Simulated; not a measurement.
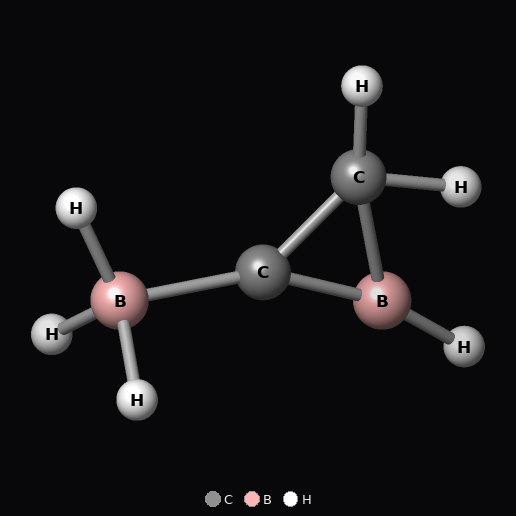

The computed structure is the end point of a PBE0-D4/def2-TZVP optimisation. No frequency run is at hand to confirm it as a minimum. Properties computed with RKS PBE0-D4/def2-TZVPP.

Computed properties:

The species is C₂H₆B₂.
- HOMO energy (Kohn–Sham orbital): −7.35 eV
- LUMO energy (Kohn–Sham orbital): −2.11 eV
- HOMO–LUMO gap: 5.24 eV
- dispersion correction: −12.4 kJ/mol

Time and hardware: the PBE0-D4/def2-TZVPP run behind this (10 atoms in its input) took 3.1 s of wall time on 2 threads of Arm Neoverse V1. The host was shared, and the program was a development build.
